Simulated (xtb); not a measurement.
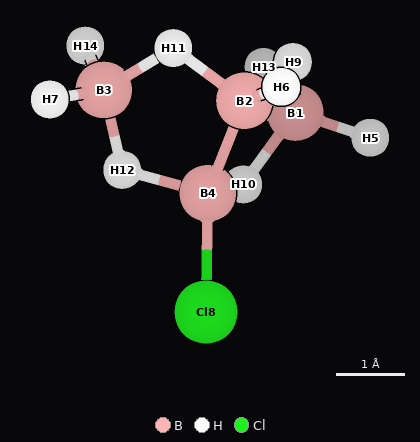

Figure 1. The starting structure (ball-and-stick view, seen at a tilt; atoms are numbered from 1 in the order of the input).

Geometry relaxation, with input and output: B$_{4}$H$_{9}$Cl (part 1 of 3)

B$_{4}$H$_{9}$Cl (arachno-B4H10 (Cl for H, site b on B)), computed with GFN2-xTB (xtb 6.7.1).

The geometry comes from this level: GFN2-xTB.

**Input file (struc.xyz)**
```
14
start
B      0.113860     1.151820     1.206690
B     -0.407400    -0.847480     0.578090
B     -0.636330    -0.336310    -1.510290
B      1.007820    -0.333660    -0.093350
H      0.580010     1.260410     2.276810
H     -0.716150    -1.800150     1.188030
H     -0.679940    -1.229040    -2.268590
Cl     2.682440    -0.951540    -0.219820
H     -0.781750     0.189680     1.280410
H      1.096640     0.923170     0.371160
H     -1.248000    -0.744040    -0.416680
H      0.619430    -0.020480    -1.346040
H     -0.464400     2.062420     0.740470
H     -1.166230     0.675180    -1.786880
```

Hardware: 1 thread of Arm Neoverse V1, 24 GiB of memory available, shared host.

Command:
```bash
xtb --ohess vtight -c 0 -- struc.xyz | tee out.txt
```

**What the program printed**
```
* xtb version 6.7.1
   ID    Z sym.   atoms
    1    5 B      1-4
    2    1 H      5-7, 9-14
    3   17 Cl     8

           -------------------------------------------------
          |                Calculation Setup                |
           -------------------------------------------------

          program call               : xtb --ohess vtight -c 0 -- struc.xyz
          coordinate file            : struc.xyz
          omp threads                :                     1

molecular fragmentation (1/2 indicates fragments):
11111111121222
# atoms in fragment 1/2:    10     4
 fragment masses (1/2) :       83.74        4.03
CMA distance (Bohr)    :   3.447
constraining FC (au)   :  0.0500

           -------------------------------------------------
          |                 G F N 2 - x T B                 |
           -------------------------------------------------

      * Hamiltonian:
        H0-scaling (s, p, d)           1.850000    2.230000    2.230000
        zeta-weighting                 0.500000
      * Dispersion:
        s8                             2.700000
        a1                             0.520000
        a2                             5.000000
        s9                             5.000000
      * Repulsion:
        kExp                           1.500000    1.000000
        rExp                           1.000000
      * Coulomb:
        alpha                          2.000000
        third order                    shell-resolved
        anisotropic                    true
        a3                             3.000000
        a5                             4.000000
        cn-shift                       1.200000
        cn-exp                         4.000000
        max-rad                        5.000000

          ...................................................
          :                      SETUP                      :
          :.................................................:
          :  # basis functions                  35          :
          :  # atomic orbitals                  34          :
          :  # shells                           20          :
          :  # electrons                        28          :
          :  max. iterations                   250          :
          :  Hamiltonian                  GFN2-xTB          :
          :  restarted?                      false          :
          :  GBSA solvation                  false          :
          :  PC potential                    false          :
          :  electronic temp.          300.0000000     K    :
          :  accuracy                    1.0000000          :
          :  -> integral cutoff          0.2500000E+02      :
          :  -> integral neglect         0.1000000E-07      :
          :  -> SCF convergence          0.1000000E-05 Eh   :
          :  -> wf. convergence          0.1000000E-03 e    :
          :  Broyden damping             0.4000000          :
          :  net charge                          0          :
          :  unpaired electrons                  0          :
          ...................................................

 iter      E             dE          RMSdq      gap      omega  full diag
   1    -13.6583996 -0.136584E+02  0.110E+01    5.49       0.0  T
   2    -14.0913851 -0.432985E+00  0.700E+00    5.01       1.0  T
   3    -14.0786437  0.127413E-01  0.338E+00    5.00       1.0  T
   4    -14.0580868  0.205570E-01  0.264E+00    5.38       1.0  T
   5    -14.1394918 -0.814050E-01  0.470E-01    5.23       1.0  T
   6    -14.1393752  0.116618E-03  0.290E-01    5.29       1.0  T
   7    -14.1402577 -0.882463E-03  0.834E-02    5.22       1.0  T
   8    -14.1402798 -0.220962E-04  0.469E-02    5.21       1.0  T
   9    -14.1402763  0.345954E-05  0.425E-02    5.23       1.0  T
  10    -14.1402928 -0.164974E-04  0.126E-02    5.22       2.1  T
  11    -14.1402930 -0.177463E-06  0.860E-03    5.22       3.1  T
  12    -14.1402929  0.102442E-06  0.846E-03    5.22       3.2  T
  13    -14.1402937 -0.787519E-06  0.240E-03    5.22      11.1  T
  14    -14.1402937 -0.629692E-07  0.780E-04    5.22      34.3  T
  15    -14.1402937 -0.348772E-08  0.330E-04    5.22      81.0  T

   *** convergence criteria satisfied after 15 iterations ***

         #    Occupation            Energy/Eh            Energy/eV
      -------------------------------------------------------------
         1        2.0000           -1.0221158             -27.8132
       ...           ...                  ...                  ...
         8        2.0000           -0.4411490             -12.0043
         9        2.0000           -0.4389649             -11.9448
        10        2.0000           -0.4337055             -11.8017
        11        2.0000           -0.4302905             -11.7088
        12        2.0000           -0.4256947             -11.5837
        13        2.0000           -0.3994855             -10.8706
        14        2.0000           -0.3716675             -10.1136 (HOMO)
        15                         -0.1798182              -4.8931 (LUMO)
        16                         -0.1403765              -3.8198
        17                         -0.1220518              -3.3212
        18                         -0.1052264              -2.8634
        19                         -0.0341465              -0.9292
       ...                                ...                  ...
        34                          0.6825131              18.5721
      -------------------------------------------------------------
                  HL-Gap            0.1918493 Eh            5.2205 eV
             Fermi-level           -0.2757429 Eh           -7.5033 eV

 SCC (total)                   0 d,  0 h,  0 min,  0.007 sec
 SCC setup                      ...        0 min,  0.000 sec (  1.041%)
 Dispersion                     ...        0 min,  0.000 sec (  0.672%)
 classical contributions        ...        0 min,  0.000 sec (  0.163%)
 integral evaluation            ...        0 min,  0.001 sec ( 11.135%)
 iterations                     ...        0 min,  0.005 sec ( 61.757%)
 molecular gradient             ...        0 min,  0.002 sec ( 23.731%)
 printout                       ...        0 min,  0.000 sec (  1.257%)

         :::::::::::::::::::::::::::::::::::::::::::::::::::::
         ::                     SUMMARY                     ::
         :::::::::::::::::::::::::::::::::::::::::::::::::::::
         :: total energy             -14.042508081776 Eh    ::
         :: gradient norm              0.000619067825 Eh/a0 ::
         :: HOMO-LUMO gap              5.220485075727 eV    ::
         ::.................................................::
         :: SCC energy               -14.140275667447 Eh    ::
         :: -> isotropic ES            0.087179080884 Eh    ::
         :: -> anisotropic ES          0.002048110754 Eh    ::
         :: -> anisotropic XC          0.002807004550 Eh    ::
         :: -> dispersion             -0.008381807100 Eh    ::
         :: repulsion energy           0.097767585672 Eh    ::
         :: add. restraining           0.000000000000 Eh    ::
         :: total charge              -0.000000000000 e     ::
         :::::::::::::::::::::::::::::::::::::::::::::::::::::

      -----------------------------------------------------------
     |                   =====================                   |
     |                        A N C O P T                        |
     |                   =====================                   |
     |               Approximate Normal Coordinate               |
     |                Rational Function Optimizer                |
      -----------------------------------------------------------

          ...................................................
          :                      SETUP                      :
          :.................................................:
          :   optimization level         verytight          :
          :   max. optcycles                   280          :
          :   ANC micro-cycles                  20          :
          :   degrees of freedom                36          :
          :.................................................:
          :   RF solver                   davidson          :
          :   write xtbopt.log                true          :
          :   linear?                        false          :
          :   energy convergence         0.1000000E-06 Eh   :
          :   grad. convergence          0.2000000E-03 Eh/α :
          :   maximum RF displ.          1.0000000          :
          :   Hlow (freq-cutoff)         0.1000000E-01      :
          :   Hmax (freq-cutoff)         5.0000000          :
          :   S6 in model hess.         20.0000000          :
          ...................................................

generating ANC from exact Hessian ...
Using Lindh-Hessian (1995)
 Shifting diagonal of input Hessian by    8.7513426136915737E-003
 Lowest  eigenvalues of input Hessian
    0.000000    0.000000    0.000000    0.000000    0.000000    0.000000
    0.010000    0.011630    0.013438    0.015338    0.020597    0.023304
    0.024386    0.029399    0.030831    0.040810    0.044929    0.045743
 Highest eigenvalues
    0.668565    0.670128    0.822223    0.859936    0.861066    1.065879

........................................................................
.............................. CYCLE    1 ..............................
........................................................................

 iter      E             dE          RMSdq      gap      omega  full diag
   1    -14.1402937 -0.141403E+02  0.241E-04    5.22       0.0  T
   2    -14.1402937 -0.202716E-09  0.117E-04    5.22     228.3  T
   3    -14.1402937 -0.139089E-10  0.960E-05    5.22     278.3  T
     SCC iter.                  ...        0 min,  0.001 sec
     gradient                   ...        0 min,  0.002 sec
 * total energy  :   -14.0425081 Eh     change       -0.5246328E-09 Eh
   gradient norm :     0.0006210 Eh/α   predicted     0.0000000E+00 (-100.00%)
   displ. norm   :     0.0071938 α      lambda       -0.1443084E-05
   maximum displ.:     0.0039125 α      in ANC's #3, #13, #9, ...

........................................................................
.............................. CYCLE    2 ..............................
........................................................................

 iter      E             dE          RMSdq      gap      omega  full diag
   1    -14.1403215 -0.141403E+02  0.158E-02    5.22       0.0  T
   2    -14.1403215 -0.455360E-07  0.863E-03    5.22       3.1  T
   3    -14.1403213  0.187367E-06  0.573E-03    5.22       4.7  T
   4    -14.1403216 -0.244810E-06  0.935E-04    5.22      28.6  T
   5    -14.1403216 -0.643548E-08  0.405E-04    5.22      66.0  T
     SCC iter.                  ...        0 min,  0.001 sec
     gradient                   ...        0 min,  0.002 sec
 * total energy  :   -14.0425092 Eh     change       -0.1131754E-05 Eh
   gradient norm :     0.0004669 Eh/α   predicted    -0.7217586E-06 ( -36.23%)
   displ. norm   :     0.0076825 α      lambda       -0.1101876E-05
   maximum displ.:     0.0052565 α      in ANC's #3, #7, #13, ...

........................................................................
.............................. CYCLE    3 ..............................
........................................................................

 iter      E             dE          RMSdq      gap      omega  full diag
   1    -14.1403268 -0.141403E+02  0.112E-02    5.23       0.0  T
   2    -14.1403269 -0.720656E-07  0.644E-03    5.22       4.1  T
   3    -14.1403268  0.209041E-07  0.437E-03    5.22       6.1  T
   4    -14.1403269 -0.847443E-07  0.669E-04    5.22      40.0  T
   5    -14.1403269 -0.382007E-08  0.309E-04    5.22      86.6  T
     SCC iter.                  ...        0 min,  0.001 sec
     gradient                   ...        0 min,  0.002 sec
 * total energy  :   -14.0425102 Eh     change       -0.9958889E-06 Eh
   gradient norm :     0.0003278 Eh/α   predicted    -0.5520751E-06 ( -44.56%)
   displ. norm   :     0.0044318 α      lambda       -0.4326644E-06
   maximum displ.:     0.0023641 α      in ANC's #3, #16, #7, ...

........................................................................
.............................. CYCLE    4 ..............................
........................................................................

 iter      E             dE          RMSdq      gap      omega  full diag
   1    -14.1402992 -0.141403E+02  0.102E-02    5.23       0.0  T
   2    -14.1402992 -0.291103E-07  0.553E-03    5.22       4.8  T
   3    -14.1402991  0.733438E-07  0.451E-03    5.23       5.9  T
   4    -14.1402993 -0.127699E-06  0.985E-04    5.22      27.1  T
   5    -14.1402993 -0.116493E-07  0.414E-04    5.22      64.6  T
     SCC iter.                  ...        0 min,  0.001 sec
     gradient                   ...        0 min,  0.002 sec
 * total energy  :   -14.0425107 Eh     change       -0.4440004E-06 Eh
   gradient norm :     0.0002023 Eh/α   predicted    -0.2170013E-06 ( -51.13%)
   displ. norm   :     0.0028704 α      lambda       -0.2051137E-06
   maximum displ.:     0.0011738 α      in ANC's #1, #26, #21, ...

........................................................................
.............................. CYCLE    5 ..............................
........................................................................

 iter      E             dE          RMSdq      gap      omega  full diag
   1    -14.1402959 -0.141403E+02  0.858E-03    5.22       0.0  T
   2    -14.1402959 -0.469851E-08  0.477E-03    5.22       5.6  T
   3    -14.1402958  0.719394E-07  0.422E-03    5.22       6.3  T
   4    -14.1402960 -0.140996E-06  0.595E-04    5.22      45.0  T
   5    -14.1402960 -0.300829E-08  0.343E-04    5.22      77.9  T
     SCC iter.                  ...        0 min,  0.001 sec
     gradient                   ...        0 min,  0.002 sec
 * total energy  :   -14.0425108 Eh     change       -0.1808751E-06 Eh
   gradient norm :     0.0001000 Eh/α   predicted    -0.1010001E-06 ( -44.16%)
   displ. norm   :     0.0014131 α      lambda       -0.3778877E-07
   maximum displ.:     0.0007269 α      in ANC's #3, #9, #6, ...
```

Cost: the xtb run behind this (14 atoms in its input) needed 0.41 s on one thread of Arm Neoverse V1. The machine was shared with other jobs, which can slow a run.
